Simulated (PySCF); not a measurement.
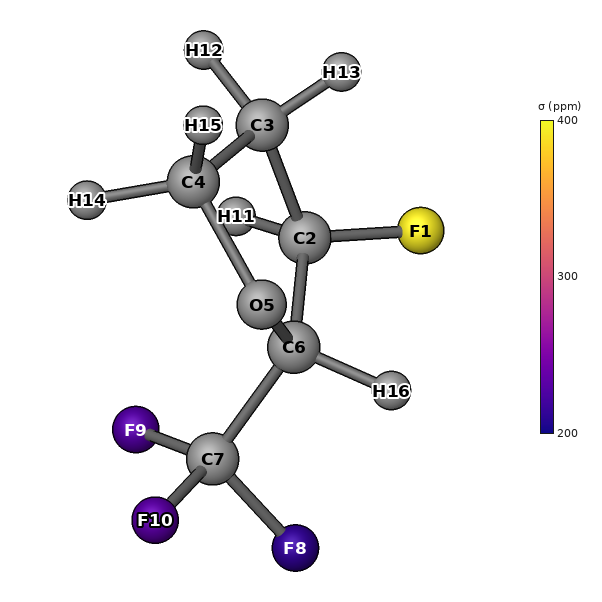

Atoms are coloured by their isotropic NMR shieldings (F only, the others grey). Geometry: a frame of a GFN2-xTB molecular-dynamics simulation, not a minimum. Properties computed with GIAO PBE0/pcSseg-1 NMR shielding, non-relativistic, gas phase (PySCF 2.14.0).

Which F atom is the most shielded (lowest chemical shift)?

Answer. F1 (392.5 ppm).

Which F atom is the least shielded (highest chemical shift)?

Answer. F8 (213.6 ppm).

How wide is the range of F shifts?

Answer. 178.9 ppm.

List the isotropic NMR shieldings of the F atoms.

```json
{"atom": "F1", "σ (ppm)": "392.5"}
{"atom": "F8", "σ (ppm)": "213.6"}
{"atom": "F9", "σ (ppm)": "229.6"}
{"atom": "F10", "σ (ppm)": "233.0"}
```

Run time: the PBE0/pcSseg-1 NMR shielding run behind this (16 atoms in its input) took 79 s of wall time on one thread (processor not recorded).
